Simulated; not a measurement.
Single-point calculation of NSF3 (charge +1)

NSF3, charge +1, multiplicity 2, computed with HF/3-21G, UHF.

The geometry was optimised with HF/3-21G.

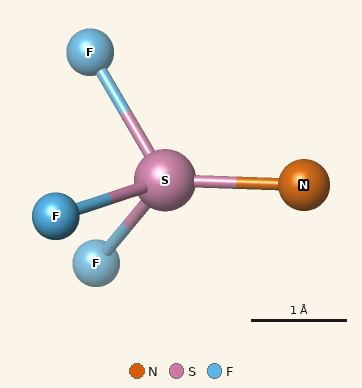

Figure 1. The structure (ball-and-stick view, seen at a tilt). Bond lengths as drawn: F–S 1.62 Å and N–S 1.49 Å.

Input:
```yaml
basis:
  gaussian:
    orbitals: 3-21G.json
crystal:
  periodic: [false, false, false]
  atoms:
    - symbol: "N"
      position_ang: [-0.372827, -0.004419, 1.697004]
    - symbol: S
      position_ang: [-0.052609, -0.000625, 0.239457]
    - symbol: F
      position_ang: [1.058232, -0.965989, -0.446672]
    - symbol: F
      position_ang: [-1.134466, -0.326591, -0.926733]
    - symbol: F
      position_ang: [0.501661, 1.297613, -0.563057]
total_charge: 1
magnetization:
  spin_polarized: true
  initial_magnetization: 1
hamiltonian:
  xc: hf
```

Hardware: 1 thread of Arm Neoverse V1, 24 GiB of memory available, shared host.

Run as:
```bash
dft run molecule.yaml --threads 1 --pin off --max-ram 3480MiB --events-out events.jsonl --progress --plain --runs-dir runs
```

Log:
```
Functional definition: HF
  name "HF"
  exchange = exact_x
  correlation = 0
541 factors; integrals over basis functions are off by at most 1.2e-4 eV
mean field evaluation 1: about -20282.8142 eV, gradient 4.1e1 eV
mean field evaluation 2: about -20282.8752 eV, gradient 4.1e1 eV
mean field evaluation 4: about -20290.4989 eV, gradient 3.2e0 eV
mean field evaluation 8: about -20290.6498 eV, gradient 7.8e-1 eV
mean field evaluation 16: about -20290.6850 eV, gradient 2.5e-4 eV
mean field evaluation 32: about -20290.7060 eV, gradient 1.2e-5 eV
mean field evaluation 64: about -20290.6895 eV, gradient 5.8e-2 eV
mean field evaluation 96: about -20290.6781 eV, gradient 3.3e-1 eV
mean field evaluation 128: about -20288.4984 eV, gradient 1.0e1 eV
mean field evaluation 160: about -20279.4502 eV, gradient 2.4e1 eV
mean field evaluation 192: about -20290.7060 eV, gradient 4.9e-3 eV
mean field evaluation 224: about -20290.6496 eV, gradient 8.2e-1 eV
mean field -20290.70604051 eV, -745.6696934542 hartree, gradient 4.1e-6 eV, S^2 0.862663; 4 other end points of the search recorded, 0 dependent functions left out
reference -20290.70604051 eV, -745.6696934542 hartree; 25, 24 occupied and 24, 25 virtual orbitals, 541 factors
Total energy: -20290.70604051 eV, -745.6696934542 hartree
```

Summary:

| quantity | value |
| --- | --- |
| outcome | converged |
| total energy | −745.669693 hartree |
| basis functions | 49 |
| ⟨S²⟩ | 0.863 |
| SCF solution under orbital rotations | stable |
| wall time | 2.7 s |
| peak memory | 0.1 GiB |

Notes:

⟨S²⟩ is 0.86 against 0.75 for a pure state: the solution is spin-contaminated.
